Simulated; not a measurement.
# Sn2Sb3: one candidate structure, part 2 of 3

Aim: relax Sn2Sb3 from this start, Mg3P2 type (Pn-3m, No. 224), and see where it ends.

DFT PBE, scalar-relativistic, plane waves, PAW. The steps go on from the part before.

## Step 3: A loose first relaxation

input.yaml

```yaml
crystal:
  lattice:
    - [6.7668050897, 0.0, 0.0]
    - [0.0, 6.7668050897, 0.0]
    - [0.0, 0.0, 6.7668050897]
  atoms:
    - { symbol: Sn, position: [0.25, 0.25, 0.25] }
    - { symbol: Sn, position: [0.25, 0.75, 0.75] }
    - { symbol: Sn, position: [0.75, 0.75, 0.25] }
    - { symbol: Sn, position: [0.75, 0.25, 0.75] }
    - { symbol: Sb, position: [0.0, 0.5, 0.5] }
    - { symbol: Sb, position: [0.0, 0.5, 0.0] }
    - { symbol: Sb, position: [0.5, 0.0, 0.5] }
    - { symbol: Sb, position: [0.0, 0.0, 0.5] }
    - { symbol: Sb, position: [0.5, 0.0, 0.0] }
    - { symbol: Sb, position: [0.5, 0.5, 0.0] }
basis:
  ecutwfc: 420
kpoints:
  mp_grid: { grid: [4, 4, 4] }
hamiltonian:
  xc: pbe
scf:
  occupations: { method: gaussian, width: 0.1 }
  lower_state_search: "off"
output:
  forces: true
  stress: true
  eigenvalues: true
relax:
  adjacent_minimum: "off"
  f_tol: 0.04
  max_steps: 70
  cell: { stress_tol: 0.4 }
```

The run is started by

```
dft run input.yaml --threads 1 --pin off --max-ram 2560MiB --backend cpu --events-out ev --progress --plain --runs-dir out
```

What it wrote:

```text
Warning: RAYON_NUM_THREADS=1 ignored (pool sized by the plan → 1); use --threads N
Engine: dft, aarch64-unknown-linux-gnu
Pseudopotentials: kind: paw
Pseudopotential: Sn, paw, valence charge 14, recommended cutoff 420 eV (normal), Sn.paw
Pseudopotential: Sb, paw, valence charge 15, recommended cutoff 420 eV (normal), Sb.paw
Functional definition: PBE
  parameter kappa = 0.804
  parameter beta = 0.06672455060314922
  exchange = pbe_x(kappa = kappa, mu = beta*pi^2/3)
  correlation = pbe_c(beta = beta)
Crystal: 10 atoms, lattice volume = 309.850 Å³
Basis set: ecut = 420 eV, 6031 PW (Γ), exchange–correlation on 96×96×96 points (8 copies of the dense FFT grid, shifted against one another)
Bands: 88, of which v1, the nominal top of the filled ones, is band 73 counted from 1 (72 counted from 0)
Symmetry: 48 space group operations
Space group: Pn-3m (ITA 224), of the structure as read, at distance tolerance 6.8e-5 Å
k-points: 10 of 64
Non-local potential: Sn, projectors of the file, l = 0: 2, l = 1: 2, l = 2: 2, l = 3: 2
Non-local potential: Sb, projectors of the file, l = 0: 2, l = 1: 2, l = 2: 2, l = 3: 2
PAW form: soft (Blöchl's): semilocal exchange-correlation on the pseudo side does not see the compensation charge
PAW one-centre angular grid: Sn, 590 points (default); XC on 64 Gauss nodes
PAW one-centre angular grid: Sb, 590 points (default); XC on 64 Gauss nodes
Initial density: superposition of atomic densities (neutral atoms: chi_scale 0, normalization atom), corrected by the library's trained network
Initial wavefunctions: pseudopotential atomic-orbital guess
Functional: x = pbe(κ = 0.804, μ = 0.2195149727645171), c = pbe(β = 0.06672455060314922)
SCF iter   1: F=—  HF=-62999.764179 eV  |F-HF|=—  |Δ(HF+E_count)|=         —  Δρ=1.70e-3  dr2=1.59e-2  ethr=1.77e-3  ⟨swp⟩=7.6  Hψ=3535  notcnv=0  defer=4
preconditioner: auto → LDOS  [insulator: Δε(μ)=0.153 eV  Ē_g=7.797 eV  σ=0.100 eV  W_gap=0.52  n_scr=80 (ndim 8)  ℏωp=14.3 eV  f_vac=0.089  D(μ)=6.02/eV (n_scr^D=32)  ε∞_Penn≈4.4  β→1.0]
SCF iter   2: F=—  HF=-62999.757700 eV  |F-HF|=—  |Δ(HF+E_count)|=   6.48e-3  Δρ=1.36e-3  dr2=4.30e-3  ethr=1.09e-5  ⟨swp⟩=2.0  Hψ=1770  notcnv=0  defer=12
SCF iter   3: F=—  HF=-62999.755457 eV  |F-HF|=—  |Δ(HF+E_count)|=   2.24e-3  Δρ=2.02e-4  dr2=1.47e-4  ethr=2.95e-6  ⟨swp⟩=2.0  Hψ=1232  notcnv=0  defer=12
SCF iter   4: F=—  HF=-62999.755511 eV  |F-HF|=—  |Δ(HF+E_count)|=   5.35e-5  Δρ=5.53e-5  dr2=1.26e-5  ethr=1.01e-7  ⟨swp⟩=2.0  Hψ=1232  notcnv=0  defer=12
SCF iter   5: F=—  HF=-62999.755449 eV  |F-HF|=—  |Δ(HF+E_count)|=   6.24e-5  Δρ=1.91e-5  dr2=1.38e-6  ethr=8.63e-9  ⟨swp⟩=2.0  Hψ=1532  notcnv=0  defer=12
SCF iter   6: F=-62999.755448 eV  HF=-62999.755448 eV  |F-HF|=4.73e-8  |Δ(HF+E_count)|=   3.58e-7  Δρ=4.56e-6  dr2=7.95e-8  ethr=6.85e-11  ⟨swp⟩=10.5  Hψ=4492  notcnv=0
SCF 1 converged in 6 iterations: F = -62999.755448 eV  dr2 = 7.95e-8
relax step   1: F+E_penalty+E_count = -62999.75544822 eV  Δ(F+E_penalty+E_count) = +0.000e0 eV  max|allowed force component| = 5.291e-18 eV/Å  Δτ_max = 0.0000 Å  P = +8.512 GPa  Ω = 309.850 Å³  (6 SCF iters, dr2 threshold 1.00e-7 eV, accepted)
Crystal: 10 atoms, lattice volume = 357.410 Å³
Basis set: ecut = 420 eV, 6979 PW (Γ), exchange–correlation on 96×96×96 points (8 copies of the dense FFT grid, shifted against one another)
Initial density: handed on by an earlier stage of this run
Initial wavefunctions: those handed on with the density
iter 1 solved again at ethr=2.61e-5 eV; its pass at ethr=3.10e-3 eV (dr2=3.82e-2 eV) is discarded
SCF iter   1: F=—  HF=-63000.927553 eV  |F-HF|=—  |Δ(HF+E_count)|=         —  Δρ=2.42e-3  dr2=3.87e-2  ethr=2.61e-5  ⟨swp⟩=2.0  Hψ=5307  notcnv=0
preconditioner: auto → LDOS  [metal: Δε(μ)=0.005 eV  Ē_g=7.194 eV  σ=0.100 eV  W_gap=0.03  n_scr=80 (ndim 8)  ℏωp=13.3 eV  f_vac=0.132  D(μ)=9.09/eV (n_scr^D=56)  β→1.0]
SCF iter   2: F=—  HF=-63000.925652 eV  |F-HF|=—  |Δ(HF+E_count)|=   1.90e-3  Δρ=7.36e-4  dr2=3.75e-3  ethr=2.61e-5  ⟨swp⟩=2.0  Hψ=1031  notcnv=0
SCF iter   3: F=—  HF=-63000.926488 eV  |F-HF|=—  |Δ(HF+E_count)|=   8.36e-4  Δρ=2.74e-4  dr2=3.60e-4  ethr=2.57e-6  ⟨swp⟩=3.0  Hψ=1607  notcnv=0
SCF iter   4: F=—  HF=-63000.926388 eV  |F-HF|=—  |Δ(HF+E_count)|=   9.99e-5  Δρ=1.31e-4  dr2=7.48e-5  ethr=2.46e-7  ⟨swp⟩=2.0  Hψ=1615  notcnv=0
SCF iter   5: F=—  HF=-63000.926369 eV  |F-HF|=—  |Δ(HF+E_count)|=   1.91e-5  Δρ=2.57e-5  dr2=4.60e-6  ethr=5.13e-8  ⟨swp⟩=2.0  Hψ=1615  notcnv=0
SCF iter   6: F=-63000.926371 eV  HF=-63000.926371 eV  |F-HF|=6.92e-8  |Δ(HF+E_count)|=   1.30e-6  Δρ=8.16e-6  dr2=3.03e-7  ethr=6.85e-10  ⟨swp⟩=8.3  Hψ=3521  notcnv=0
SCF 2 converged in 6 iterations: F = -63000.926371 eV  dr2 = 3.03e-7
relax step   2: F+E_penalty+E_count = -63000.92637057 eV  Δ(F+E_penalty+E_count) = -1.171e0 eV  max|allowed force component| = 1.515e-17 eV/Å  Δτ_max = 0.0000 Å  P = +0.442 GPa  Ω = 357.410 Å³  energy of the carried Pulay correction = -9.773e-3 eV  (6 SCF iters, dr2 threshold 1.00e-6 eV, accepted)
Crystal: 10 atoms, lattice volume = 360.438 Å³
Basis set: ecut = 420 eV, 7075 PW (Γ), exchange–correlation on 96×96×96 points (8 copies of the dense FFT grid, shifted against one another)
iter 1 solved again at ethr=3.42e-7 eV; its pass at ethr=3.10e-3 eV (dr2=4.99e-4 eV) is discarded
SCF iter   1: F=—  HF=-63000.931015 eV  |F-HF|=—  |Δ(HF+E_count)|=         —  Δρ=1.39e-4  dr2=1.35e-4  ethr=3.42e-7  ⟨swp⟩=3.0  Hψ=4259  notcnv=0
preconditioner: auto → LDOS  [metal: Δε(μ)=0.005 eV  Ē_g=7.161 eV  σ=0.100 eV  W_gap=0.03  n_scr=80 (ndim 8)  ℏωp=13.3 eV  f_vac=0.124  D(μ)=9.39/eV (n_scr^D=80)  β→1.0]
SCF iter   2: F=—  HF=-63000.930916 eV  |F-HF|=—  |Δ(HF+E_count)|=   9.83e-5  Δρ=4.14e-5  dr2=1.35e-5  ethr=9.28e-8  ⟨swp⟩=2.0  Hψ=952  notcnv=0
SCF iter   3: F=—  HF=-63000.930918 eV  |F-HF|=—  |Δ(HF+E_count)|=   2.01e-6  Δρ=1.01e-5  dr2=5.49e-7  ethr=9.28e-9  ⟨swp⟩=2.0  Hψ=1115  notcnv=0
SCF iter   4: F=-63000.930918 eV  HF=-63000.930919 eV  |F-HF|=1.04e-7  |Δ(HF+E_count)|=   2.50e-7  Δρ=5.30e-6  dr2=1.28e-7  ethr=3.35e-10  ⟨swp⟩=7.8  Hψ=3273  notcnv=0
SCF 3 converged in 4 iterations: F = -63000.930918 eV  dr2 = 1.28e-7
relax step   3: F+E_penalty+E_count = -63000.93091848 eV  Δ(F+E_penalty+E_count) = -4.548e-3 eV  max|allowed force component| = 1.359e-17 eV/Å  Δτ_max = 0.0000 Å  P = +0.103 GPa  Ω = 360.438 Å³  energy of the carried Pulay correction = -1.035e-2 eV  (4 SCF iters, dr2 threshold 4.88e-7 eV, accepted)
Initial wavefunctions: pseudopotential atomic-orbital guess (no wavefunctions were taken with the density)
iter 1 solved again at ethr=4.71e-7 eV; its pass at ethr=3.10e-3 eV (dr2=6.87e-4 eV) is discarded
SCF iter   1: F=—  HF=-63000.939216 eV  |F-HF|=—  |Δ(HF+E_count)|=         —  Δρ=9.90e-5  dr2=4.99e-6  ethr=4.71e-7  ⟨swp⟩=3.0  Hψ=5328  notcnv=0
SCF iter   2: F=—  HF=-63000.939324 eV  |F-HF|=—  |Δ(HF+E_count)|=   1.08e-4  Δρ=3.34e-5  dr2=2.39e-6  ethr=3.42e-9  ⟨swp⟩=2.2  Hψ=1622  notcnv=0
SCF iter   3: F=—  HF=-63000.939322 eV  |F-HF|=—  |Δ(HF+E_count)|=   1.56e-6  Δρ=5.99e-6  dr2=8.39e-8  ethr=1.63e-9  ⟨swp⟩=2.7  Hψ=1606  notcnv=0
SCF iter   4: F=-63000.939322 eV  HF=-63000.939322 eV  |F-HF|=8.00e-10  |Δ(HF+E_count)|=   2.96e-8  Δρ=8.57e-7  dr2=2.24e-9  ethr=4.38e-12  ⟨swp⟩=6.2  Hψ=3799  notcnv=0
SCF 4 converged in 4 iterations: F = -63000.939322 eV  dr2 = 2.24e-9
relax step   4: F+E_penalty+E_count = -63000.93932239 eV  Δ(F+E_penalty+E_count) = -8.404e-3 eV  max|allowed force component| = 1.168e-17 eV/Å  Δτ_max = 0.0000 Å  P = +0.100 GPa  Ω = 360.438 Å³  stress off target by 9.98e-2 GPa  SCF on the basis re-selected at this cell (its energy is not comparable with the rows above)  (4 SCF iters)
basis re-selected at this cell: Δ(F+E_penalty+E_count) = -8.404e-3 eV, ΔP = -0.003 GPa vs the last step (what re-selecting the basis moved, of the pressure what is left beyond the Pulay correction that the steps carried, after the strain that the cell walked since its last selection, with what the two solves' SCF thresholds leave and, on support functions, any second-order correction that the steps lacked; it is no measure of the basis error at this ecutwfc). This SCF's stress stands 9.98e-2 GPa from its target on what of the cell is left free (relax.cell.stress_tol is 4.00e-1 GPa) and its largest allowed force component is 1.17e-17 eV/Å (relax.f_tol is 4.00e-2 eV/Å): within both
SCF converged after 4 iterations
Free energy (F): -63000.939322 eV
Harris-Foulkes:  -63000.939322 eV  (|F-HF|=8.00e-10)
Internal energy: -63000.892378 eV  (E = F + TS)
E sigma→0 (E₀):  -63000.915850 eV
Entropy (-TS):   -0.046945 eV (-4.694 meV/atom)
Fermi energy:    7.544258 eV
--- Per-component energies (eV) ---
  E_band       = -1744.313008
  E_kinetic    = 1980.175915
  E_local      = -15905.397809  (includes V_loc(G=0)·N_el)
  E_nonlocal   = 2040.492775
  E_hartree    = 7737.011449
  E_xc         = -2356.830881
  E_vxc        = -955.528754  (∫ρ·V_xc dr)
  E_paw        = -43991.726285  (= ΣΔE_a)
  E_vpaw       = -4378.083822  (= ΣTr[D̂ρ^β])
  E_aug_tail   = -0.000011  (compensation charges beyond the density's cutoff)
  E_ewald      = -12504.617532
  E_smearing   = -0.046945  (= −TS)
  E_closure    = -0.000000  (closes the sum)
  Σ components = -63000.939322   (vs F -63000.939322, Δ=0.00e0)
--- Forces (eV/Å), atoms counted from 1 ---
  atom   1  Sn     0.00000000     0.00000000    -0.00000000
  atom   2  Sn     0.00000000    -0.00000000    -0.00000000
  atom   3  Sn     0.00000000     0.00000000    -0.00000000
  atom   4  Sn     0.00000000     0.00000000     0.00000000
  atom   5  Sb     0.00000000     0.00000000    -0.00000000
  atom   6  Sb     0.00000000     0.00000000     0.00000000
  atom   7  Sb    -0.00000000    -0.00000000    -0.00000000
  atom   8  Sb    -0.00000000     0.00000000     0.00000000
  atom   9  Sb     0.00000000    -0.00000000     0.00000000
  atom  10  Sb    -0.00000000    -0.00000000    -0.00000000
  max |Σ_I F_I| component: 1.45e-18 eV/Å
--- Stress (GPa, compression-positive) ---
        0.099779      -0.000000      -0.000000
       -0.000000       0.099779       0.000000
       -0.000000       0.000000       0.099779
  P = ⅓ Tr σ = 0.0998 GPa (0.998 kbar)
--- Band table (eV; the first three rows and the last of 10) ---
  k-point 0: bands = ["-21.6928", "-21.6818", "-21.6818", "-21.6746", "-21.6746", "-21.6746", "-21.6736", "-21.6736", "-21.6736", "-21.6548", "-21.6548", "-21.6335", "-21.6295", "-21.6295", "-21.6295", "-21.6295", "-21.6295", "-21.6295", "-21.6294", "-21.6294", "-21.6294", "-21.6278", "-21.6278", "-21.6278", "-21.6188", "-21.6078", "-21.6078", "-21.6013", "-21.6013", "-21.6001", "-14.1277", "-14.1277", "-14.1192", "-14.1192", "-14.1192", "-14.1190", "-14.1145", "-14.1145", "-14.1145", "-14.1137", "-14.1137", "-14.1137", "-14.1006", "-14.1006", "-14.1006", "-14.0995", "-14.0995", "-14.0985", "-14.0985", "-14.0985", "-4.0226", "-2.5161", "-2.5161", "-0.8351", "-0.8351", "-0.5679", "-0.3515", "-0.3515", "-0.3515", "2.9957", "2.9957", "2.9957", "3.5971", "4.5623", "4.5623", "4.5623", "5.7358", "5.7358", "5.7358", "7.0683", "7.0683", "7.0683", "7.1164", "7.1164", "7.1164", "7.4110", "9.5014", "9.5014", "9.5014", "10.0618", "10.0618", "10.0618", "10.6514", "10.7229", "10.7229", "12.2735", "12.2735", "12.2735"]
  k-point 1: bands = ["-21.6902", "-21.6827", "-21.6771", "-21.6744", "-21.6742", "-21.6742", "-21.6737", "-21.6732", "-21.6732", "-21.6578", "-21.6521", "-21.6366", "-21.6300", "-21.6300", "-21.6295", "-21.6295", "-21.6294", "-21.6294", "-21.6293", "-21.6293", "-21.6292", "-21.6280", "-21.6280", "-21.6280", "-21.6178", "-21.6099", "-21.6074", "-21.6031", "-21.6013", "-21.6007", "-14.1264", "-14.1258", "-14.1203", "-14.1185", "-14.1185", "-14.1183", "-14.1164", "-14.1150", "-14.1150", "-14.1146", "-14.1138", "-14.1138", "-14.1005", "-14.1004", "-14.1004", "-14.0997", "-14.0994", "-14.0987", "-14.0987", "-14.0987", "-3.8736", "-2.8619", "-2.3499", "-1.2224", "-0.8474", "-0.8329", "-0.3340", "-0.3340", "0.4672", "2.8087", "2.9920", "2.9920", "3.7551", "4.3442", "4.3442", "5.2051", "5.6331", "5.6331", "5.7913", "6.6370", "7.0153", "7.0153", "7.0239", "7.7002", "8.0489", "8.0489", "8.3056", "9.1815", "9.3111", "9.3111", "10.1315", "10.3302", "10.3302", "11.1568", "11.1568", "11.2018", "11.6405", "11.7491"]
  k-point 2: bands = ["-21.6856", "-21.6856", "-21.6741", "-21.6741", "-21.6739", "-21.6739", "-21.6728", "-21.6728", "-21.6667", "-21.6667", "-21.6446", "-21.6446", "-21.6305", "-21.6305", "-21.6296", "-21.6296", "-21.6294", "-21.6294", "-21.6293", "-21.6293", "-21.6286", "-21.6286", "-21.6283", "-21.6283", "-21.6145", "-21.6145", "-21.6059", "-21.6059", "-21.6012", "-21.6012", "-14.1232", "-14.1232", "-14.1211", "-14.1211", "-14.1174", "-14.1174", "-14.1166", "-14.1166", "-14.1160", "-14.1160", "-14.1138", "-14.1138", "-14.1002", "-14.1002", "-14.1001", "-14.1001", "-14.0991", "-14.0991", "-14.0990", "-14.0990", "-3.4491", "-3.4491", "-1.8768", "-1.8768", "-0.8712", "-0.8712", "-0.3161", "-0.3161", "1.6441", "1.6441", "2.9739", "2.9739", "4.2521", "4.2521", "5.3366", "5.3366", "5.5044", "5.5044", "5.6847", "5.6847", "6.8244", "6.8244", "7.7144", "7.7144", "8.4899", "8.4899", "8.6861", "8.6861", "9.1481", "9.1481", "10.1146", "10.1146", "10.3119", "10.3119", "10.9478", "10.9478", "11.3998", "11.3998"]
  k-point 9: bands = ["-21.6742", "-21.6726", "-21.6726", "-21.6724", "-21.6724", "-21.6712", "-21.6637", "-21.6637", "-21.6637", "-21.6636", "-21.6636", "-21.6636", "-21.6308", "-21.6308", "-21.6308", "-21.6298", "-21.6298", "-21.6298", "-21.6296", "-21.6296", "-21.6296", "-21.6289", "-21.6289", "-21.6289", "-21.6093", "-21.6093", "-21.6093", "-21.6091", "-21.6091", "-21.6091", "-14.1238", "-14.1238", "-14.1238", "-14.1185", "-14.1185", "-14.1166", "-14.1166", "-14.1166", "-14.1153", "-14.1153", "-14.1153", "-14.1140", "-14.1004", "-14.1004", "-14.1004", "-14.0992", "-14.0992", "-14.0992", "-14.0983", "-14.0983", "-2.6831", "-2.6831", "-2.6831", "-2.1472", "-2.1472", "-2.1472", "-0.3295", "1.9410", "1.9410", "1.9410", "3.6041", "4.5493", "4.5493", "4.5493", "4.8626", "4.8626", "5.4478", "5.4478", "5.4478", "6.0972", "6.0972", "6.0972", "6.5934", "6.5934", "8.1337", "8.1337", "8.1337", "8.3382", "8.3382", "8.3382", "9.2840", "11.4941", "11.4941", "11.4941", "11.5146", "11.5146", "11.5202", "12.5074"]
--- Relaxed structure (3 steps of the walk, 3 accepted, 1 SCFs on fresh bases) ---
  F+E_penalty+E_count = -63000.93932239 eV   max|allowed force component| = 1.168e-17 eV/Å   (the final SCF, on the basis selected at the relaxed cell)
  cell:  # Å, volume = 360.4382 Å³
    - [7.116671596117143, -4.49383653690355e-34, 1.5407439555097887e-33]
    - [-8.345696425678021e-34, 7.116671596117143, 0.0]
    - [1.6691392851356043e-33, 0.0, 7.116671596117143]
  atoms:
    - { symbol: Sn, position: [0.24999999999999997, 0.24999999999999997, 0.24999999999999997] }
    - { symbol: Sn, position: [0.24999999999999997, 0.7499999999999999, 0.7499999999999999] }
    - { symbol: Sn, position: [0.7499999999999999, 0.7499999999999999, 0.24999999999999997] }
    - { symbol: Sn, position: [0.7499999999999999, 0.24999999999999997, 0.7499999999999999] }
    - { symbol: Sb, position: [3.309383194759323e-36, 0.49999999999999994, 0.49999999999999994] }
    - { symbol: Sb, position: [2.0208361210551695e-35, 0.49999999999999994, 3.915717414191096e-35] }
    - { symbol: Sb, position: [0.49999999999999994, 2.4353660135286342e-36, 0.49999999999999994] }
    - { symbol: Sb, position: [3.012909896236649e-36, 6.357962534724507e-38, 0.49999999999999994] }
    - { symbol: Sb, position: [0.49999999999999994, -5.717649695844867e-36, -3.91117766680747e-35] }
    - { symbol: Sb, position: [0.49999999999999994, 0.49999999999999994, 6.156453339634755e-37] }
```

It took 2 min on 1 thread of Arm Neoverse N1, shared host; peak memory 0.68 GiB.

Relaxation path:

| step | E - E(step 1) (eV/cell) | largest force component (eV/Å) | pressure (GPa) | volume (Å³) |
| --- | --- | --- | --- | --- |
| 1 | 0.0000 | 0.0000 | 8.51 | 309.85 |
| 2 | -1.1709 | 0.0000 | 0.44 | 357.41 |
| 3 | -1.1755 | 0.0000 | 0.10 | 360.44 |
| 4 | -1.1839 | 0.0000 | 0.10 | 360.44 |

Step 1 is the start. Step 4 repeats the geometry before it on a plane-wave basis chosen anew for that cell, so its energy need not be comparable with the rows above.

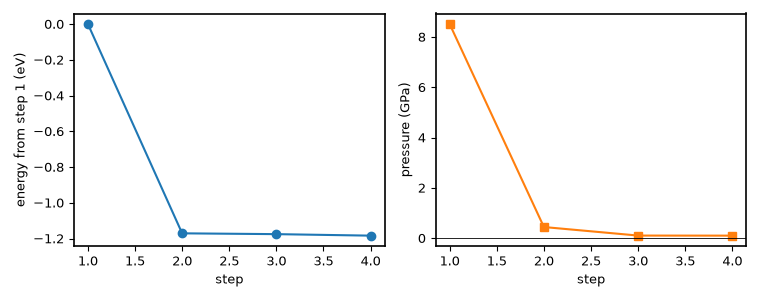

Energy and pressure along the relaxation.

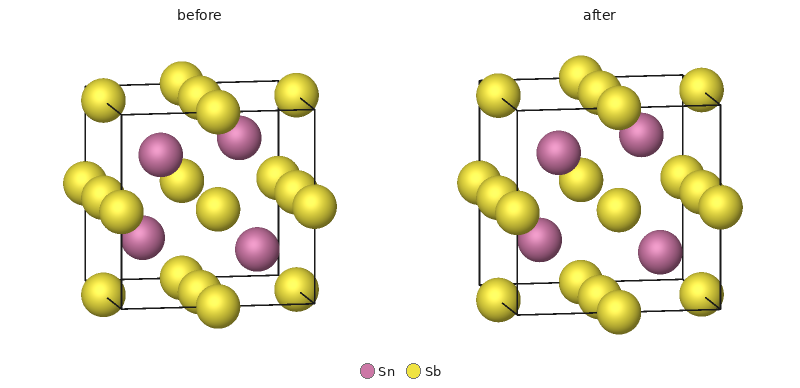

Before and after, at one scale.

|  | before | after | change |
| --- | --- | --- | --- |
| a (Å) | 6.767 | 7.117 | +5.2 % |
| b (Å) | 6.767 | 7.117 | +5.2 % |
| c (Å) | 6.767 | 7.117 | +5.2 % |
| volume (Å³/atom) | 30.98 | 36.04 | +16.3 % |
| shortest distance (Å) | 2.930 | 3.082 | +5.2 % |
| space group (0.01 Å) | Pn-3m | Pn-3m | same |

The run keeps the 48 symmetry operations of the start, so it could not have lowered the symmetry.

(Part 2 of 3 ends here.)
